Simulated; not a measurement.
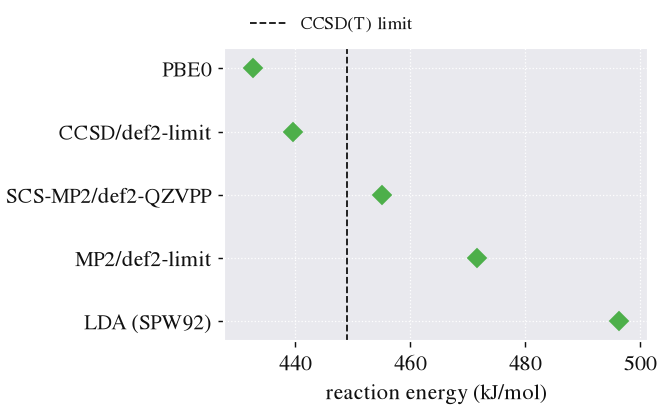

Electronic reaction energy of Si₂H₂ClF₃ (F[Si](F)(F)[SiH2]Cl) → Cl ([Cl]) [doublet] + Si₂H₂F₃ (F[Si](F)(F)[SiH2]) [doublet] (SMILES in brackets) at several levels (functionals in def2-TZVPP unless a basis is named), isolated molecules at PBE0-D4 triple-zeta geometries, minima by their frequencies, no zero-point or thermal terms. The line is frozen-core CCSD(T) at the basis limit (MP2 extrapolated from triple and quadruple zeta, plus CCSD(T) less MP2 in a smaller set). The distance of SCS-MP2/def2-QZVPP to the limit includes basis error. The limit lies 19.4 kJ/mol from CCSD(T)/def2-TZVPP, so the line itself is uncertain by a part of that.

Question: What range do the values span, the line included?

Answer: From 432.7 kJ/mol (PBE0) to 496.4 kJ/mol (LDA (SPW92)).

Question: What do zero-point energy and temperature add?

Answer: Zero-point change −9.8 kJ/mol; at 298.15 K and 1 bar the CCSD(T) limit plus thermal terms gives an enthalpy of reaction of 442.7 and a free energy of 402.0 kJ/mol (harmonic PBE0-D4 modes, ideal gas).
